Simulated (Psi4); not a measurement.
# Property calculation, with input and output: C$_{2}$H$_{5}$B

The run: property calculation of C$_{2}$H$_{5}$B, multiplicity 3. Method and program: OLCCD/3-21G, UHF (Psi4 1.11).

The geometry comes from this level: GFN2-xTB.

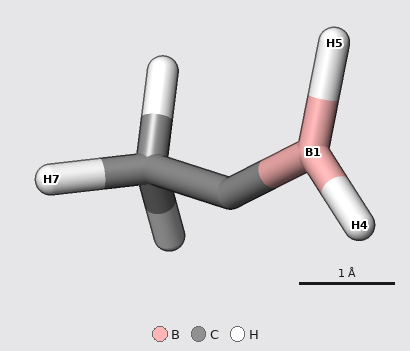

The input geometry (stick view, seen at a tilt; atoms are numbered from 1 in the order of the input). Bond lengths as drawn: B–C 1.47 Å, B–H 1.18 Å, C–C 1.44 Å and C–H 1.10 Å.

Input (input.inp):
```
memory 1.6 GB

molecule molecule1 {
  0 3
  B     -0.914510     0.882590    -0.947350
  C     -0.207300    -0.217660    -0.286340
  C      0.690410    -0.725130     0.716830
  H     -1.627420     0.694220    -1.863460
  H     -0.781470     1.994140    -0.565440
  H      0.887250    -0.003600     1.522990
  H      1.651170    -0.979070     0.255000
  H      0.301870    -1.645470     1.167750
}

set reference uhf
set scf_type df
set cc_type conv
set num_frozen_uocc 2

e_tot, wfn = energy('olccd/3-21G', return_wfn=True)
oeprop(wfn, 'WIBERG_LOWDIN_INDICES', 'ESP_AT_NUCLEI', 'QUADRUPOLE', 'DIPOLE')
print_variables()
```

Machine: 1 thread of AMD EPYC (Zen 5), 16 GiB of memory available, shared host.

Command:
```bash
psi4 -n 1 input.inp input.out
```

Log:
```
Psi4 1.11 release

   => Loading Basis Set <=

    Name: 3-21G
    Role: ORBITAL
    Keyword: BASIS

         ---------------------------------------------------------
                                   SCF
                              UHF Reference
                        1 Threads,   1525 MiB Core
         ---------------------------------------------------------

  ==> Geometry <==

    Molecular point group: c1
    Full point group: C1

    Geometry (in Angstrom), charge = 0, multiplicity = 3:

       Center              X                  Y                   Z               Mass
    ------------   -----------------  -----------------  -----------------  -----------------
         B           -0.818725369343     0.920945709297    -0.828920861045    11.009305360000
         C           -0.111515369343    -0.179304290703    -0.167910861045    12.000000000000
         C            0.786194630657    -0.686774290703     0.835259138955    12.000000000000
         H           -1.531635369343     0.732575709297    -1.745030861045     1.007825032230
         H           -0.685685369343     2.032495709297    -0.447010861045     1.007825032230
         H            0.983034630657     0.034755709297     1.641419138955     1.007825032230
         H            1.746954630657    -0.940714290703     0.373429138955     1.007825032230
         H            0.397654630657    -1.607114290703     1.286179138955     1.007825032230

  Running in c1 symmetry.

  Rotational constants: A =      2.69491  B =      0.25955  C =      0.24760 [cm^-1]
  Rotational constants: A =  80791.42129  B =   7781.09165  C =   7422.76831 [MHz]
  Nuclear repulsion =   56.276453619193667

  Charge       = 0
  Multiplicity = 3
  Electrons    = 22
  Nalpha       = 12
  Nbeta        = 10

  ==> Algorithm <==

  SCF Algorithm Type is DF.
  DIIS enabled.
  MOM disabled.
  Fractional occupation disabled.
  Guess Type is SAD.
  Energy threshold   = 1.00e-08
  Density threshold  = 1.00e-08
  Integral threshold = 1.00e-12

  ==> Primary Basis <==

  Basis Set: 3-21G
    Blend: 3-21G
    Number of shells: 25
    Number of basis functions: 37
    Number of Cartesian functions: 37
    Spherical Harmonics?: false
    Max angular momentum: 1

   => Loading Basis Set <=

    Name: (3-21G AUX)
    Role: JKFIT
    Keyword: DF_BASIS_SCF

  ==> Integral Setup <==

  DFHelper Memory: AOs need 0.005 GiB; user supplied 1.118 GiB.
  SCF_SUBTYPE=INCORE selected. In-core MEM_DF algorithm will be used.
  Using in-core AOs.

  ==> MemDFJK: Density-Fitted J/K Matrices <==

    J tasked:                   Yes
    K tasked:                   Yes
    wK tasked:                   No
    Memory [MiB]:              1144
    Algorithm:                 Core
    Schwarz Cutoff:           1E-12
    Mask sparsity (%):       0.5844
    Fitting Condition:        1E-10

   => Auxiliary Basis Set <=

  Basis Set: (3-21G AUX)
    Blend: DEF2-UNIVERSAL-JKFIT
    Number of shells: 105
    Number of basis functions: 367
    Number of Cartesian functions: 367
    Spherical Harmonics?: false
    Max angular momentum: 4

  Minimum eigenvalue in the overlap matrix is 1.1019515489E-02.
  Reciprocal condition number of the overlap matrix is 2.6143721660E-03.
    Using symmetric orthogonalization.

  ==> Pre-Iterations <==

  SCF Guess: Superposition of Atomic Densities via on-the-fly atomic UHF (no occupation information).

   -------------------------
    Irrep   Nso     Nmo
   -------------------------
     A         37      37
   -------------------------
    Total      37      37
   -------------------------

  ==> Iterations <==

                           Total Energy        Delta E     RMS |[F,P]|

   @DF-UHF iter SAD:  -101.60584725255201   -1.01606e+02   0.00000e+00
   @DF-UHF iter   1:  -102.58410264941870   -9.78255e-01   6.19997e-03 ADIIS/DIIS
   @DF-UHF iter   2:  -102.64311956977480   -5.90169e-02   2.29660e-03 ADIIS/DIIS
   @DF-UHF iter   3:  -102.65360620197049   -1.04866e-02   1.09413e-03 ADIIS/DIIS
   @DF-UHF iter   4:  -102.65707946630681   -3.47326e-03   4.67652e-04 ADIIS/DIIS
   @DF-UHF iter   5:  -102.65790150097143   -8.22035e-04   2.08939e-04 ADIIS/DIIS
   @DF-UHF iter   6:  -102.65804937058515   -1.47870e-04   7.16785e-05 DIIS
   @DF-UHF iter   7:  -102.65806976360173   -2.03930e-05   2.33466e-05 DIIS
   @DF-UHF iter   8:  -102.65807128658687   -1.52299e-06   1.05163e-05 DIIS
   @DF-UHF iter   9:  -102.65807156998335   -2.83396e-07   4.07904e-06 DIIS
   @DF-UHF iter  10:  -102.65807161418300   -4.41997e-08   1.38492e-06 DIIS
   @DF-UHF iter  11:  -102.65807162045449   -6.27149e-09   3.17320e-07 DIIS
   @DF-UHF iter  12:  -102.65807162073853   -2.84032e-10   1.25685e-07 DIIS
   @DF-UHF iter  13:  -102.65807162078441   -4.58868e-11   4.80948e-08 DIIS
   @DF-UHF iter  14:  -102.65807162079187   -7.46070e-12   1.05124e-08 DIIS
   @DF-UHF iter  15:  -102.65807162079204   -1.70530e-13   3.07944e-09 DIIS
  Energy and wave function converged.

  ==> Post-Iterations <==

   @Spin Contamination Metric:   1.836848214E-02
   @S^2 Expected:                2.000000000E+00
   @S^2 Observed:                2.018368482E+00
   @S   Expected:                1.000000000E+00
   @S   Observed:                1.000000000E+00

    Orbital Energies [Eh]
    ---------------------

    Alpha Occupied:

       1A    -11.194213     2A    -11.178546     3A     -7.549546
       4A     -1.065769     5A     -0.865321     6A     -0.666974
       7A     -0.610286     8A     -0.602794     9A     -0.547201
      10A     -0.505480    11A     -0.382784    12A     -0.354617

    Alpha Virtual:

      13A      0.140649    14A      0.275864    15A      0.328868
      16A      0.335497    17A      0.339974    18A      0.368868
      19A      0.414850    20A      0.480944    21A      0.615405
      22A      0.676063    23A      0.716376    24A      0.843882
      25A      0.961029    26A      0.966703    27A      1.075984
      28A      1.133938    29A      1.190277    30A      1.276646
      31A      1.310050    32A      1.315528    33A      1.372260
      34A      1.461047    35A      1.534775    36A      1.837961
      37A      2.214598

    Beta Occupied:

       1A    -11.183811     2A    -11.154791     3A     -7.550106
       4A     -1.009991     5A     -0.765692     6A     -0.625900
       7A     -0.572000     8A     -0.569425     9A     -0.513432
      10A     -0.478933

    Beta Virtual:

      11A      0.051057    12A      0.153204    13A      0.245044
      14A      0.281734    15A      0.339516    16A      0.348725
      17A      0.363195    18A      0.395571    19A      0.457399
      20A      0.524546    21A      0.619926    22A      0.700932
      23A      0.723328    24A      0.864023    25A      1.002559
      26A      1.008210    27A      1.169302    28A      1.186900
      29A      1.241745    30A      1.306025    31A      1.321377
      32A      1.330926    33A      1.385321    34A      1.473245
      35A      1.554859    36A      1.889664    37A      2.224307

    Final Occupation by Irrep:
              A
    DOCC [    10 ]
    SOCC [     2 ]
    NA   [    12 ]
    NB   [    10 ]

  @DF-UHF Final Energy:  -102.65807162079204

   => Energetics <=

    Nuclear Repulsion Energy =             56.2764536191936671
    One-Electron Energy =                -247.9214384467273931
    Two-Electron Energy =                  88.9869132067416899
    Total Energy =                       -102.6580716207920432

  UHF NO Occupations:
  HONO-2 :   10  A 1.9944412
  HONO-1 :   11  A 1.0000000
  HONO-0 :   12  A 1.0000000
  LUNO+0 :   13  A 0.0055588
  LUNO+1 :   14  A 0.0012573
  LUNO+2 :   15  A 0.0009544
  LUNO+3 :   16  A 0.0008806

Computation Completed

Properties will be evaluated at   0.000000,   0.000000,   0.000000 [a0]

Properties computed using the SCF density matrix

 Multipole Moments:

 ------------------------------------------------------------------------------------
     Multipole            Electronic (a.u.)      Nuclear  (a.u.)        Total (a.u.)
 ------------------------------------------------------------------------------------

 L = 1.  Multiply by 2.5417464519 to convert [e a0] to [Debye]
 Dipole X            :         -1.2555254            1.6341820            0.3786566
 Dipole Y            :          0.3580439           -0.6420239           -0.2839800
 Dipole Z            :         -1.4457310            1.8301451            0.3844141
 Magnitude           :                                                    0.6097537

 ------------------------------------------------------------------------------------

	total time  =          0 seconds =       0.00 minutes
 MINTS: Wrapper to libmints.

   Calculation information:
      Number of threads:                 1
      Number of atoms:                   8
      Number of AO shells:              25
      Number of SO shells:              25
      Number of primitives:             42
      Number of atomic orbitals:        37
      Number of basis functions:        37

      Number of irreps:                  1
      Integral cutoff                 1.00e-12
      Number of functions per irrep: [  37 ]

 OEINTS: Overlap, kinetic, potential, dipole, and quadrupole integrals
         stored in file 35.

      Computing two-electron integrals...done
      Computed 237348 non-zero two-electron integrals.
        Stored in file 33.

  Module OCC Options:
  ----------------------------------------------------------------------------
  ACTIVE                        => (empty)
  BASIS_RELATIVISTIC            => (empty)
  BENCH                         => (empty)
  CACHELEVEL                    => (empty)
  CCL_ENERGY                    => (empty)
  CC_MAXITER                    => (empty)
  CC_TYPE                       => CONV            !
  CEPA_OS_SCALE                 => (empty)
  CEPA_SOS_SCALE                => (empty)
  CEPA_SS_SCALE                 => (empty)
  CEPA_TYPE                     => (empty)
  CI_TYPE                       => (empty)
  CUBEPROP_BASIS_FUNCTIONS      => (empty)
  CUBEPROP_FILEPATH             => (empty)
  CUBEPROP_ISOCONTOUR_THRESHOLD => (empty)
  CUBEPROP_ORBITALS             => (empty)
  CUBEPROP_TASKS                => (empty)
  CUBIC_BASIS_TOLERANCE         => (empty)
  CUBIC_BLOCK_MAX_POINTS        => (empty)
  CUBIC_GRID_OVERAGE            => (empty)
  CUBIC_GRID_SPACING            => (empty)
  CUTOFF                        => (empty)
  DDX                           => (empty)
  DEBUG                         => (empty)
  DERTYPE                       => (empty)
  DF_BASIS_CC                   => (empty)
  DIE_IF_NOT_CONVERGED          => (empty)
  DIIS_MAX_VECS                 => (empty)
  DIIS_MIN_VECS                 => (empty)
  DKH_ORDER                     => (empty)
  DOCC                          => (empty)
  DO_DIIS                       => (empty)
  DO_LEVEL_SHIFT                => (empty)
  DO_SCS                        => (empty)
  DO_SOS                        => (empty)
  E3_SCALE                      => (empty)
  EA_POLES                      => (empty)
  EKT_EA                        => (empty)
  EKT_IP                        => (empty)
  EP_EA_POLES                   => (empty)
  EP_IP_POLES                   => (empty)
  EP_MAXITER                    => (empty)
  EXTERNAL_POTENTIAL_SYMMETRY   => (empty)
  E_CONVERGENCE                 => 1e-06           !
  FREEZE_CORE                   => (empty)
  FREEZE_CORE_POLICY            => (empty)
  FROZEN_DOCC                   => (empty)
  FROZEN_UOCC                   => (empty)
  INTEGRAL_PACKAGE              => (empty)
  IP_POLES                      => (empty)
  LEVEL_SHIFT                   => (empty)
  LITERAL_CFOUR                 => (empty)
  LS_THC_BASIS_TOLERANCE        => (empty)
  LS_THC_DF                     => (empty)
  LS_THC_PRUNING_SCHEME         => (empty)
  LS_THC_RADIAL_POINTS          => (empty)
  LS_THC_SPHERICAL_POINTS       => (empty)
  LS_THC_S_EPSILON              => (empty)
  LS_THC_WEIGHTS_TOLERANCE      => (empty)
  MAT_NUM_COLUMN_PRINT          => (empty)
  MAX_MOGRAD_CONVERGENCE        => (empty)
  MAX_RADIAL_MOMENT             => (empty)
  MBIS_D_CONVERGENCE            => (empty)
  MBIS_MAXITER                  => (empty)
  MBIS_PRUNING_SCHEME           => (empty)
  MBIS_RADIAL_POINTS            => (empty)
  MBIS_SPHERICAL_POINTS         => (empty)
  MOGRAD_DAMPING                => (empty)
  MOLDEN_WITH_VIRTUAL           => (empty)
  MO_MAXITER                    => (empty)
  MO_READ                       => (empty)
  MO_STEP_MAX                   => (empty)
  MO_WRITE                      => (empty)
  MP2_OS_SCALE                  => (empty)
  MP2_SOS_SCALE                 => (empty)
  MP2_SOS_SCALE2                => (empty)
  MP2_SS_SCALE                  => (empty)
  MP2_TYPE                      => (empty)
  MP_TYPE                       => (empty)
  NAT_ORBS                      => (empty)
  NUM_FROZEN_DOCC               => (empty)
  NUM_FROZEN_UOCC               => 2               !
  NUM_GPUS                      => (empty)
  OCC_ORBS_PRINT                => (empty)
  OEPROP                        => (empty)
  OPT_METHOD                    => (empty)
  ORBITAL_OPTIMIZER_PACKAGE     => (empty)
  ORB_OPT                       => TRUE            !
  ORB_RESP_SOLVER               => (empty)
  ORTH_TYPE                     => (empty)
  OS_SCALE                      => (empty)
  PARENT_SYMMETRY               => (empty)
  PCG_BETA_TYPE                 => (empty)
  PCG_CONVERGENCE               => (empty)
  PCG_MAXITER                   => (empty)
  PCM                           => (empty)
  PE                            => (empty)
  PRINT                         => (empty)
  PRINT_NOONS                   => (empty)
  PROPERTIES                    => (empty)
  PROPERTIES_ORIGIN             => (empty)
  PUREAM                        => (empty)
  QC_MODULE                     => (empty)
  RAS1                          => (empty)
  RAS2                          => (empty)
  RAS3                          => (empty)
  RAS4                          => (empty)
  RELATIVISTIC                  => (empty)
  RELAXED                       => (empty)
  REMP_A                        => (empty)
  RESTRICTED_DOCC               => (empty)
  RESTRICTED_UOCC               => (empty)
  RMS_MOGRAD_CONVERGENCE        => (empty)
  R_CONVERGENCE                 => (empty)
  SCF_TYPE                      => DF              !
  SCREENING                     => (empty)
  SCS_TYPE                      => (empty)
  SOCC                          => (empty)
  SOS_TYPE                      => (empty)
  SPIN_SCALE_TYPE               => NONE            !
  SS_SCALE                      => (empty)
  SYMMETRIZE                    => (empty)
  TPDM_ABCD_TYPE                => (empty)
  WFN                           => (empty)
  WFN_TYPE                      => OCEPA           !
  WRITER_FILE_LABEL             => (empty)
  ZORA_BASIS_TOLERANCE          => (empty)
  ZORA_NR_DEBUG                 => (empty)
  ZORA_PRUNING_SCHEME           => (empty)
  ZORA_RADIAL_POINTS            => (empty)
  ZORA_SPHERICAL_POINTS         => (empty)

 ==============================================================================
 ==============================================================================
 ==============================================================================

                      OLCCD [OCEPA(0), OO-CEPA(0)]

 ==============================================================================
 ==============================================================================
 ==============================================================================

	For this energy convergence, default RMS orbital gradient is:     3.16e-07
	For this energy convergence, default MAX orbital gradient is:     2.00e-06
	MO spaces per irreps...

	IRREP   FC   AOCC  BOCC  AVIR    BVIR  FV
	==========================================
	   A     0    12    10    23     25     2
	==========================================

RuntimeError: Frozen core/virtual not implemented in Orbital-optimized methods

Printing out the relevant lines from the Psithon --> Python processed input file:
    core.IO.set_default_namespace("molecule1")
    core.set_global_option("REFERENCE", "uhf")
    core.set_global_option("SCF_TYPE", "df")
    core.set_global_option("CC_TYPE", "conv")
    core.set_global_option("NUM_FROZEN_UOCC", 2)
--> e_tot, wfn = energy('olccd/3-21G', return_wfn=True)
    oeprop(wfn, 'WIBERG_LOWDIN_INDICES', 'ESP_AT_NUCLEI', 'QUADRUPOLE', 'DIPOLE')
    print_variables()

!-------------------------------------------------------------------!
!                                                                   !
!  Frozen core/virtual not implemented in Orbital-optimized methods !
!                                                                   !
!-------------------------------------------------------------------!

    Psi4 run time: 0:00:00.54
```

What the run reported:

- outcome: refused by the program

Diagnosis:

Settings chosen away from the usual ones: num_frozen_uocc set to 2. The program refused the input: “Frozen core/virtual not implemented in Orbital-optimized methods”

Run time: the Psi4 run behind this (8 atoms in its input) lasted 1.2 s of wall time on one thread of AMD EPYC 9R45 (Zen 5). The machine was shared with other jobs, which can slow a run.
